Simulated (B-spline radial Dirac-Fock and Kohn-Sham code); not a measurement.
Atomic Fm in the configuration [Rn] 5f12 6d2, which is not the ground configuration. Computed with a radial B-spline solver: the impulse approximation on Dirac–Fock orbitals (average of configuration). Open shells are averaged over j.

What should this plot look like? Compton profiles of the subshells 1s1/2, 6p1/2, 6d3/2 and 6d5/2, per electron.

1s1/2: J(0) = 0.00647, half width 63 a.u., ⟨p⟩ = 132 a.u.; 6p1/2: J(0) = 0.332, half width 1.3 a.u., ⟨p⟩ = 2.64 a.u.; 6d3/2: J(0) = 0.816, half width 0.53 a.u., ⟨p⟩ = 0.898 a.u.; 6d5/2: J(0) = 0.854, half width 0.50 a.u., ⟨p⟩ = 0.842 a.u. Of these the tallest at pz = 0 is 6d5/2.

The computed plot:

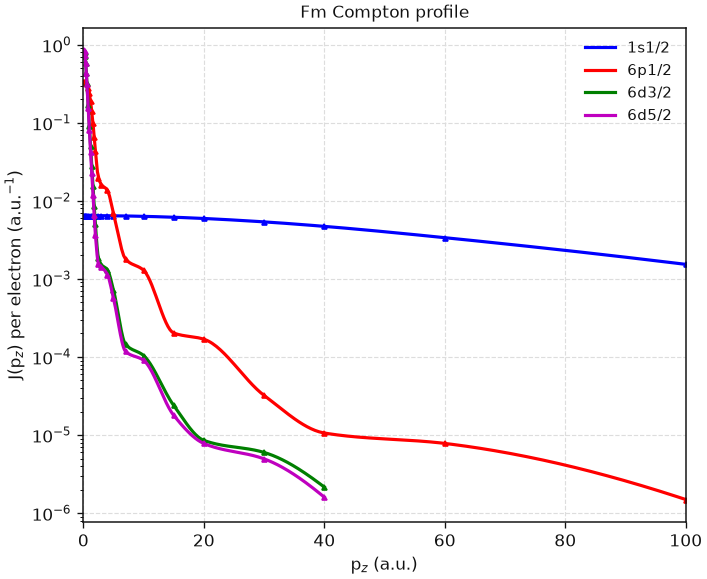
